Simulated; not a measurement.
# SiHOF3: molecular dynamics (part 1 of 4)

- system: SiHOF3
- method: RKS BLYP/def2-SVP

It belongs to a series of runs on one base structure; here: dynamics from the start. Figures and captions count atoms from 1; the log counts them from 0 in places.

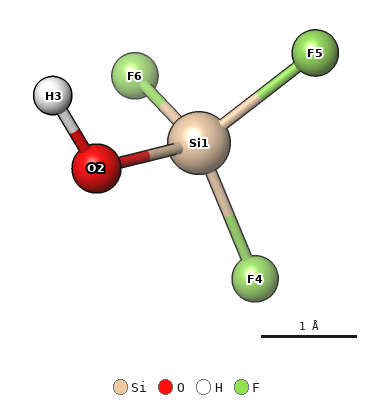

Figure 1. The structure as given in the input (ball-and-stick view, seen at a tilt; atoms are numbered from 1 in the order of the input). Bond lengths as drawn: F–Si 1.61 to 1.62 Å, H–O 0.97 Å and O–Si 1.64 Å.

The input
```yaml
crystal:
  periodic: [false, false, false]
  atoms:
    - { symbol: Si, position_ang: [-0.019913, -0.028437, 0.014526] }
    - { symbol: O, position_ang: [-0.006939, -0.102476, 1.653534] }
    - { symbol: H, position_ang: [-0.86171, -0.143954, 2.118766] }
    - { symbol: F, position_ang: [1.510946, 0.018957, -0.478445] }
    - { symbol: F, position_ang: [-0.785951, 1.282038, -0.54154] }
    - { symbol: F, position_ang: [-0.744333, -1.307529, -0.658242] }
basis:
  gaussian: { orbitals: def2-SVP }
hamiltonian:
  xc: blyp
md:
  timestep: 1.0
  n_steps: 100
  ensemble: nvt_langevin
  temperature: 1000.0
  initial_velocities: maxwell_boltzmann
  seed: 270409
  friction: 0.05
  temperature_schedule:
    - { n_steps: 25, end_temperature: 1000.0 }
    - { n_steps: 75, end_temperature: 3000.0 }
```

Command:
```bash
dft run input.yaml --threads 1 --pin off --max-ram 2048MiB --backend cpu --events-out ev --progress --plain --runs-dir out
```

Log
```
Engine: dft, aarch64-unknown-linux-gnu
Functional definition: BLYP
  parameter beta = 0.0042
  parameter a = 0.04918
  parameter b = 0.132
  parameter c = 0.2533
  parameter d = 0.349
  exchange = b88_x(beta = beta)
  correlation = lyp_c(a = a, b = b, c = c, d = d)
841 factors; their error is unknown
mean field evaluation 1: about -18077.1303 eV, gradient 7.6e1 eV
mean field evaluation 2: about -18050.4329 eV, gradient 1.4e2 eV
mean field evaluation 4: about -18086.0813 eV, gradient 8.6e0 eV
mean field evaluation 8: about -18086.1993 eV, gradient 1.1e-1 eV
mean field evaluation 16: about -18086.1392 eV, gradient 6.3e-5 eV
mean field -18086.13917269 eV, -664.6533553708 hartree, gradient 6.3e-5 eV, S^2 0.000000; 0 other end points of the search recorded, 0 dependent functions left out
the calculation of the forces begins
reference -18086.13940969 eV, -664.6533640804 hartree; 25, 25 occupied and 54, 54 virtual orbitals, 841 factors
md step     0: t =     0.00 fs  T =   833.3 K (target 1000.0 K)  F+E_penalty+E_count = -18086.13917269 eV  E_kin = 0.646300 eV  (25 SCF iters)
these checks for a lower state are left out or cut short: starts, cluster_reference, orbital_swaps, neighbouring_geometries, increment
841 factors; their error is unknown
mean field -18086.12796008 eV, -664.6529433151 hartree, gradient 8.2e-5 eV, S^2 0.000000; 0 other end points of the search recorded, 0 dependent functions left out
the calculation of the forces begins
reference -18086.12819672 eV, -664.6529520115 hartree; 25, 25 occupied and 54, 54 virtual orbitals, 841 factors
md step     1: t =     1.00 fs  T =   764.1 K (target 1000.0 K)  F+E_penalty+E_count = -18086.12796008 eV  E_kin = 0.592610 eV  (25 SCF iters)
[... from here on the SCF iterations and repeated set-up lines of each step are left out, up to the last step ...]
md step     2: t =     2.00 fs  T =   807.5 K (target 1000.0 K)  F+E_penalty+E_count = -18086.11484754 eV  E_kin = 0.626302 eV  (24 SCF iters)
md step     3: t =     3.00 fs  T =   796.6 K (target 1000.0 K)  F+E_penalty+E_count = -18086.09952318 eV  E_kin = 0.617839 eV  (25 SCF iters)
md step     4: t =     4.00 fs  T =   834.3 K (target 1000.0 K)  F+E_penalty+E_count = -18086.07819080 eV  E_kin = 0.647013 eV  (26 SCF iters)
md step     5: t =     5.00 fs  T =   988.9 K (target 1000.0 K)  F+E_penalty+E_count = -18086.04878146 eV  E_kin = 0.766928 eV  (28 SCF iters)
md step     6: t =     6.00 fs  T =  1063.7 K (target 1000.0 K)  F+E_penalty+E_count = -18086.02391375 eV  E_kin = 0.824944 eV  (27 SCF iters)
md step     7: t =     7.00 fs  T =  1038.1 K (target 1000.0 K)  F+E_penalty+E_count = -18086.00005573 eV  E_kin = 0.805119 eV  (27 SCF iters)
md step     8: t =     8.00 fs  T =   849.9 K (target 1000.0 K)  F+E_penalty+E_count = -18085.97232515 eV  E_kin = 0.659158 eV  (27 SCF iters)
md step     9: t =     9.00 fs  T =   782.5 K (target 1000.0 K)  F+E_penalty+E_count = -18085.94809409 eV  E_kin = 0.606857 eV  (27 SCF iters)
md step    10: t =    10.00 fs  T =   884.7 K (target 1000.0 K)  F+E_penalty+E_count = -18085.93875038 eV  E_kin = 0.686164 eV  (25 SCF iters)
md step    11: t =    11.00 fs  T =  1044.7 K (target 1000.0 K)  F+E_penalty+E_count = -18085.92349221 eV  E_kin = 0.810254 eV  (24 SCF iters)
md step    12: t =    12.00 fs  T =   900.9 K (target 1000.0 K)  F+E_penalty+E_count = -18085.89271090 eV  E_kin = 0.698682 eV  (25 SCF iters)
md step    13: t =    13.00 fs  T =   903.0 K (target 1000.0 K)  F+E_penalty+E_count = -18085.86043671 eV  E_kin = 0.700314 eV  (24 SCF iters)
md step    14: t =    14.00 fs  T =   902.5 K (target 1000.0 K)  F+E_penalty+E_count = -18085.84258686 eV  E_kin = 0.699957 eV  (25 SCF iters)
md step    15: t =    15.00 fs  T =  1155.1 K (target 1000.0 K)  F+E_penalty+E_count = -18085.83865357 eV  E_kin = 0.895860 eV  (25 SCF iters)
md step    16: t =    16.00 fs  T =  1377.5 K (target 1000.0 K)  F+E_penalty+E_count = -18085.81943476 eV  E_kin = 1.068370 eV  (25 SCF iters)
md step    17: t =    17.00 fs  T =  1171.8 K (target 1000.0 K)  F+E_penalty+E_count = -18085.77775020 eV  E_kin = 0.908763 eV  (25 SCF iters)
md step    18: t =    18.00 fs  T =   947.5 K (target 1000.0 K)  F+E_penalty+E_count = -18085.75547464 eV  E_kin = 0.734807 eV  (25 SCF iters)
md step    19: t =    19.00 fs  T =   931.7 K (target 1000.0 K)  F+E_penalty+E_count = -18085.75454674 eV  E_kin = 0.722581 eV  (26 SCF iters)
md step    20: t =    20.00 fs  T =   846.2 K (target 1000.0 K)  F+E_penalty+E_count = -18085.74918917 eV  E_kin = 0.656267 eV  (25 SCF iters)
md step    21: t =    21.00 fs  T =   878.3 K (target 1000.0 K)  F+E_penalty+E_count = -18085.73196463 eV  E_kin = 0.681209 eV  (25 SCF iters)
md step    22: t =    22.00 fs  T =  1024.6 K (target 1000.0 K)  F+E_penalty+E_count = -18085.71107292 eV  E_kin = 0.794604 eV  (24 SCF iters)
md step    23: t =    23.00 fs  T =  1185.4 K (target 1000.0 K)  F+E_penalty+E_count = -18085.69394737 eV  E_kin = 0.919318 eV  (25 SCF iters)
md step    24: t =    24.00 fs  T =  1210.7 K (target 1000.0 K)  F+E_penalty+E_count = -18085.68131801 eV  E_kin = 0.938944 eV  (25 SCF iters)
md step    25: t =    25.00 fs  T =  1100.8 K (target 1000.0 K)  F+E_penalty+E_count = -18085.65119190 eV  E_kin = 0.853715 eV  (24 SCF iters)
md step    26: t =    26.00 fs  T =  1067.5 K (target 1013.3 K)  F+E_penalty+E_count = -18085.61701342 eV  E_kin = 0.827877 eV  (24 SCF iters)
md step    27: t =    27.00 fs  T =  1136.0 K (target 1040.0 K)  F+E_penalty+E_count = -18085.58734166 eV  E_kin = 0.881026 eV  (24 SCF iters)
md step    28: t =    28.00 fs  T =  1169.3 K (target 1066.7 K)  F+E_penalty+E_count = -18085.56065393 eV  E_kin = 0.906870 eV  (25 SCF iters)
md step    29: t =    29.00 fs  T =  1197.5 K (target 1093.3 K)  F+E_penalty+E_count = -18085.53426766 eV  E_kin = 0.928741 eV  (25 SCF iters)
md step    30: t =    30.00 fs  T =  1458.5 K (target 1120.0 K)  F+E_penalty+E_count = -18085.50706662 eV  E_kin = 1.131153 eV  (24 SCF iters)
md step    31: t =    31.00 fs  T =  1348.4 K (target 1146.7 K)  F+E_penalty+E_count = -18085.48537282 eV  E_kin = 1.045728 eV  (24 SCF iters)
md step    32: t =    32.00 fs  T =  1630.8 K (target 1173.3 K)  F+E_penalty+E_count = -18085.46965967 eV  E_kin = 1.264748 eV  (24 SCF iters)
md step    33: t =    33.00 fs  T =  1516.7 K (target 1200.0 K)  F+E_penalty+E_count = -18085.46031917 eV  E_kin = 1.176256 eV  (24 SCF iters)
md step    34: t =    34.00 fs  T =  1510.5 K (target 1226.7 K)  F+E_penalty+E_count = -18085.45764720 eV  E_kin = 1.171465 eV  (24 SCF iters)
md step    35: t =    35.00 fs  T =  1564.2 K (target 1253.3 K)  F+E_penalty+E_count = -18085.45738152 eV  E_kin = 1.213130 eV  (24 SCF iters)
md step    36: t =    36.00 fs  T =  1373.7 K (target 1280.0 K)  F+E_penalty+E_count = -18085.45527026 eV  E_kin = 1.065384 eV  (24 SCF iters)
md step    37: t =    37.00 fs  T =  1761.9 K (target 1306.7 K)  F+E_penalty+E_count = -18085.47740822 eV  E_kin = 1.366436 eV  (25 SCF iters)
md step    38: t =    38.00 fs  T =  1587.8 K (target 1333.3 K)  F+E_penalty+E_count = -18085.52028373 eV  E_kin = 1.231444 eV  (25 SCF iters)
md step    39: t =    39.00 fs  T =  2047.5 K (target 1360.0 K)  F+E_penalty+E_count = -18085.56994287 eV  E_kin = 1.587952 eV  (27 SCF iters)
md step    40: t =    40.00 fs  T =  2261.9 K (target 1386.7 K)  F+E_penalty+E_count = -18085.60428162 eV  E_kin = 1.754235 eV  (27 SCF iters)
md step    41: t =    41.00 fs  T =  1719.7 K (target 1413.3 K)  F+E_penalty+E_count = -18085.56118277 eV  E_kin = 1.333733 eV  (27 SCF iters)
md step    42: t =    42.00 fs  T =  1356.5 K (target 1440.0 K)  F+E_penalty+E_count = -18085.49079893 eV  E_kin = 1.052032 eV  (24 SCF iters)
md step    43: t =    43.00 fs  T =  1273.8 K (target 1466.7 K)  F+E_penalty+E_count = -18085.46745171 eV  E_kin = 0.987886 eV  (25 SCF iters)
md step    44: t =    44.00 fs  T =  1464.0 K (target 1493.3 K)  F+E_penalty+E_count = -18085.43141119 eV  E_kin = 1.135439 eV  (25 SCF iters)
md step    45: t =    45.00 fs  T =  1566.7 K (target 1520.0 K)  F+E_penalty+E_count = -18085.37525412 eV  E_kin = 1.215087 eV  (25 SCF iters)
md step    46: t =    46.00 fs  T =  1411.3 K (target 1546.7 K)  F+E_penalty+E_count = -18085.32068961 eV  E_kin = 1.094564 eV  (26 SCF iters)
md step    47: t =    47.00 fs  T =  1142.8 K (target 1573.3 K)  F+E_penalty+E_count = -18085.27873097 eV  E_kin = 0.886302 eV  (27 SCF iters)
md step    48: t =    48.00 fs  T =  1216.8 K (target 1600.0 K)  F+E_penalty+E_count = -18085.26201421 eV  E_kin = 0.943689 eV  (26 SCF iters)
md step    49: t =    49.00 fs  T =  1358.0 K (target 1626.7 K)  F+E_penalty+E_count = -18085.24359922 eV  E_kin = 1.053241 eV  (27 SCF iters)
md step    50: t =    50.00 fs  T =  1215.2 K (target 1653.3 K)  F+E_penalty+E_count = -18085.21064472 eV  E_kin = 0.942466 eV  (27 SCF iters)
md step    51: t =    51.00 fs  T =  1193.3 K (target 1680.0 K)  F+E_penalty+E_count = -18085.17715769 eV  E_kin = 0.925463 eV  (26 SCF iters)
md step    52: t =    52.00 fs  T =  1215.2 K (target 1706.7 K)  F+E_penalty+E_count = -18085.15880587 eV  E_kin = 0.942445 eV  (26 SCF iters)
md step    53: t =    53.00 fs  T =  1207.7 K (target 1733.3 K)  F+E_penalty+E_count = -18085.12017667 eV  E_kin = 0.936676 eV  (27 SCF iters)
md step    54: t =    54.00 fs  T =  1183.4 K (target 1760.0 K)  F+E_penalty+E_count = -18085.04527560 eV  E_kin = 0.917836 eV  (27 SCF iters)
md step    55: t =    55.00 fs  T =  1179.8 K (target 1786.7 K)  F+E_penalty+E_count = -18084.99879321 eV  E_kin = 0.915019 eV  (27 SCF iters)
md step    56: t =    56.00 fs  T =  1155.2 K (target 1813.3 K)  F+E_penalty+E_count = -18085.03238762 eV  E_kin = 0.895964 eV  (26 SCF iters)
md step    57: t =    57.00 fs  T =  1115.0 K (target 1840.0 K)  F+E_penalty+E_count = -18085.07207455 eV  E_kin = 0.864754 eV  (27 SCF iters)
md step    58: t =    58.00 fs  T =   985.7 K (target 1866.7 K)  F+E_penalty+E_count = -18085.07140966 eV  E_kin = 0.764462 eV  (27 SCF iters)
md step    59: t =    59.00 fs  T =  1047.1 K (target 1893.3 K)  F+E_penalty+E_count = -18085.05531039 eV  E_kin = 0.812072 eV  (27 SCF iters)
md step    60: t =    60.00 fs  T =  1400.6 K (target 1920.0 K)  F+E_penalty+E_count = -18085.07189131 eV  E_kin = 1.086235 eV  (27 SCF iters)
md step    61: t =    61.00 fs  T =   978.9 K (target 1946.7 K)  F+E_penalty+E_count = -18085.07353928 eV  E_kin = 0.759198 eV  (26 SCF iters)
md step    62: t =    62.00 fs  T =   880.8 K (target 1973.3 K)  F+E_penalty+E_count = -18085.06546823 eV  E_kin = 0.683114 eV  (28 SCF iters)
md step    63: t =    63.00 fs  T =  1183.3 K (target 2000.0 K)  F+E_penalty+E_count = -18085.12286963 eV  E_kin = 0.917683 eV  (28 SCF iters)
md step    64: t =    64.00 fs  T =  1789.2 K (target 2026.7 K)  F+E_penalty+E_count = -18085.21505838 eV  E_kin = 1.387632 eV  (29 SCF iters)
md step    65: t =    65.00 fs  T =  1833.6 K (target 2053.3 K)  F+E_penalty+E_count = -18085.30504703 eV  E_kin = 1.422055 eV  (28 SCF iters)
md step    66: t =    66.00 fs  T =  1384.9 K (target 2080.0 K)  F+E_penalty+E_count = -18085.38955554 eV  E_kin = 1.074086 eV  (28 SCF iters)
md step    67: t =    67.00 fs  T =  1987.9 K (target 2106.7 K)  F+E_penalty+E_count = -18085.49096949 eV  E_kin = 1.541722 eV  (25 SCF iters)
md step    68: t =    68.00 fs  T =  2408.2 K (target 2133.3 K)  F+E_penalty+E_count = -18085.60616839 eV  E_kin = 1.867710 eV  (26 SCF iters)
md step    69: t =    69.00 fs  T =  2610.9 K (target 2160.0 K)  F+E_penalty+E_count = -18085.66665447 eV  E_kin = 2.024888 eV  (25 SCF iters)
md step    70: t =    70.00 fs  T =  2283.9 K (target 2186.7 K)  F+E_penalty+E_count = -18085.66577273 eV  E_kin = 1.771301 eV  (28 SCF iters)
md step    71: t =    71.00 fs  T =  2346.2 K (target 2213.3 K)  F+E_penalty+E_count = -18085.66269283 eV  E_kin = 1.819627 eV  (27 SCF iters)
md step    72: t =    72.00 fs  T =  2199.7 K (target 2240.0 K)  F+E_penalty+E_count = -18085.68089532 eV  E_kin = 1.706028 eV  (27 SCF iters)
md step    73: t =    73.00 fs  T =  2432.8 K (target 2266.7 K)  F+E_penalty+E_count = -18085.70558773 eV  E_kin = 1.886758 eV  (27 SCF iters)
md step    74: t =    74.00 fs  T =  2354.5 K (target 2293.3 K)  F+E_penalty+E_count = -18085.68840182 eV  E_kin = 1.826075 eV  (28 SCF iters)
md step    75: t =    75.00 fs  T =  2249.2 K (target 2320.0 K)  F+E_penalty+E_count = -18085.67958451 eV  E_kin = 1.744426 eV  (28 SCF iters)
md step    76: t =    76.00 fs  T =  2221.3 K (target 2346.7 K)  F+E_penalty+E_count = -18085.68230631 eV  E_kin = 1.722758 eV  (29 SCF iters)
md step    77: t =    77.00 fs  T =  1851.9 K (target 2373.3 K)  F+E_penalty+E_count = -18085.60917382 eV  E_kin = 1.436258 eV  (29 SCF iters)
md step    78: t =    78.00 fs  T =  1784.5 K (target 2400.0 K)  F+E_penalty+E_count = -18085.55785621 eV  E_kin = 1.383991 eV  (25 SCF iters)
md step    79: t =    79.00 fs  T =  1930.9 K (target 2426.7 K)  F+E_penalty+E_count = -18085.51049209 eV  E_kin = 1.497492 eV  (25 SCF iters)
md step    80: t =    80.00 fs  T =  2102.0 K (target 2453.3 K)  F+E_penalty+E_count = -18085.43248977 eV  E_kin = 1.630205 eV  (25 SCF iters)
md step    81: t =    81.00 fs  T =  1950.0 K (target 2480.0 K)  F+E_penalty+E_count = -18085.33667528 eV  E_kin = 1.512374 eV  (25 SCF iters)
md step    82: t =    82.00 fs  T =  2041.1 K (target 2506.7 K)  F+E_penalty+E_count = -18085.26531226 eV  E_kin = 1.582961 eV  (26 SCF iters)
md step    83: t =    83.00 fs  T =  2088.9 K (target 2533.3 K)  F+E_penalty+E_count = -18085.25575569 eV  E_kin = 1.620065 eV  (27 SCF iters)
md step    84: t =    84.00 fs  T =  2065.1 K (target 2560.0 K)  F+E_penalty+E_count = -18085.32495035 eV  E_kin = 1.601590 eV  (27 SCF iters)
md step    85: t =    85.00 fs  T =  1881.2 K (target 2586.7 K)  F+E_penalty+E_count = -18085.44681594 eV  E_kin = 1.458988 eV  (28 SCF iters)
md step    86: t =    86.00 fs  T =  1510.4 K (target 2613.3 K)  F+E_penalty+E_count = -18085.46787047 eV  E_kin = 1.171403 eV  (28 SCF iters)
md step    87: t =    87.00 fs  T =  1501.7 K (target 2640.0 K)  F+E_penalty+E_count = -18085.36563152 eV  E_kin = 1.164636 eV  (26 SCF iters)
md step    88: t =    88.00 fs  T =  1606.7 K (target 2666.7 K)  F+E_penalty+E_count = -18085.48115681 eV  E_kin = 1.246124 eV  (28 SCF iters)
md step    89: t =    89.00 fs  T =  1582.6 K (target 2693.3 K)  F+E_penalty+E_count = -18085.54550419 eV  E_kin = 1.227433 eV  (27 SCF iters)
md step    90: t =    90.00 fs  T =  1439.8 K (target 2720.0 K)  F+E_penalty+E_count = -18085.45093497 eV  E_kin = 1.116680 eV  (28 SCF iters)
md step    91: t =    91.00 fs  T =  1468.5 K (target 2746.7 K)  F+E_penalty+E_count = -18085.35852328 eV  E_kin = 1.138943 eV  (29 SCF iters)
md step    92: t =    92.00 fs  T =  1539.5 K (target 2773.3 K)  F+E_penalty+E_count = -18085.37817308 eV  E_kin = 1.193959 eV  (27 SCF iters)
md step    93: t =    93.00 fs  T =  1247.5 K (target 2800.0 K)  F+E_penalty+E_count = -18085.43008076 eV  E_kin = 0.967529 eV  (26 SCF iters)
md step    94: t =    94.00 fs  T =  1468.1 K (target 2826.7 K)  F+E_penalty+E_count = -18085.36762350 eV  E_kin = 1.138629 eV  (26 SCF iters)
md step    95: t =    95.00 fs  T =  1633.1 K (target 2853.3 K)  F+E_penalty+E_count = -18085.15439732 eV  E_kin = 1.266560 eV  (27 SCF iters)
md step    96: t =    96.00 fs  T =  1798.0 K (target 2880.0 K)  F+E_penalty+E_count = -18084.84630296 eV  E_kin = 1.394437 eV  (27 SCF iters)
md step    97: t =    97.00 fs  T =  1994.0 K (target 2906.7 K)  F+E_penalty+E_count = -18084.65831973 eV  E_kin = 1.546430 eV  (29 SCF iters)
md step    98: t =    98.00 fs  T =  1983.8 K (target 2933.3 K)  F+E_penalty+E_count = -18084.54857687 eV  E_kin = 1.538572 eV  (28 SCF iters)
md step    99: t =    99.00 fs  T =  2160.9 K (target 2960.0 K)  F+E_penalty+E_count = -18084.35537824 eV  E_kin = 1.675931 eV  (28 SCF iters)
these checks for a lower state are left out or cut short: starts, cluster_reference, orbital_swaps, neighbouring_geometries, increment
841 factors; their error is unknown
mean field -18084.17369817 eV, -664.5811255147 hartree, gradient 9.3e-6 eV, S^2 0.000000; 0 other end points of the search recorded, 0 dependent functions left out
the calculation of the forces begins
reference -18084.17393096 eV, -664.5811340693 hartree; 25, 25 occupied and 54, 54 virtual orbitals, 841 factors
841 factors; their error is unknown
mean field evaluation 672: about -18032.5677 eV, gradient 1.7e2 eV
mean field -18084.17369817 eV, -664.5811255147 hartree, gradient 9.1e-6 eV, S^2 0.000000; 1 other end points of the search recorded, 0 dependent functions left out
the calculation of the forces begins
reference -18084.17393096 eV, -664.5811340693 hartree; 25, 25 occupied and 54, 54 virtual orbitals, 841 factors
md step   100: t =   100.00 fs  T =  3044.2 K (target 2986.7 K)  F+E_penalty+E_count = -18084.17369817 eV  E_kin = 2.360984 eV  (26 SCF iters)
```

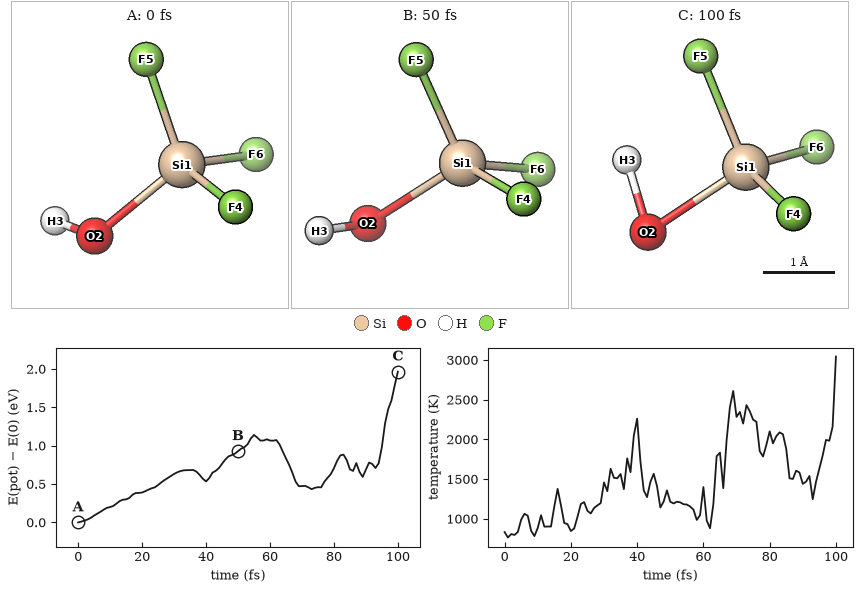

Figure 2. Frames of the molecular dynamics (ball-and-stick, seen at a tilt) above the curves, on which the letters mark them. The trajectory kept here has 101 frames over 100 fs. The temperature starts at 833 K, ranges from 764 to 3044 K and averages 1720 K over the second half. The potential energy ends 1.965 eV above its first value. After an unweighted best fit of the last frame on the first, the root-mean-square displacement is 0.36 Å, and H3 has moved furthest (0.66 Å).

Time and hardware: the BLYP/def2-SVP dynamics run behind this (6 atoms in its input) took 3.2 min of wall time on one thread of Arm Neoverse V1, with a peak memory of 0.12 GiB. The host was shared, so the time is rough. The program was a development build.
